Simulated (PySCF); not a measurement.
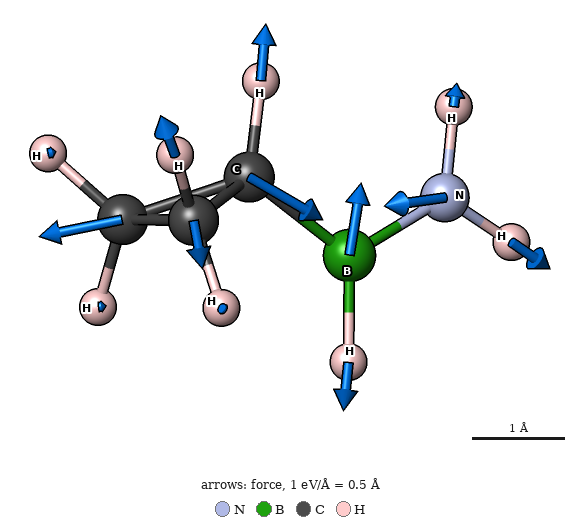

Starting geometry of C3H8BN with the computed forces as blue arrows. A ball-and-stick model, seen at a tilt.

The start comes from GFN2-xTB. Its atoms were then displaced at random by about 0.01 Å.

These are results of PySCF, PBE0-D3(BJ)/def2-SVP geometry optimisation, gas phase, not measurements. 

Question: Is this structure relaxed? If not, where do the atoms go?

Answer: It isn't relaxed: the largest force vector, on a C atom, is 2.01 eV/Å. The final displacements follow the starting forces only in part (cosine between the two patterns 0.31). After 9 geometry steps the energy has fallen by 14.6 kJ/mol. The atom that moves furthest after the best rigid fit is an H atom (0.095 Å). Largest moves by element: H 0.095 Å, B 0.055 Å, C 0.044 Å, N 0.026 Å. Some distances before and after: C–C 1.467 → 1.518 Å, B–H 1.171 → 1.216 Å, C–H 1.063 → 1.097 Å, H–N 0.987 → 1.011 Å. Bond angles that change, for instance: B–C–H 115.2° → 118.3°, H–C–H 111.1° → 114.1°, C–B–H 122.5° → 119.5°. Cost: 36 s on 1 thread of Arm Neoverse V1, on a shared host.
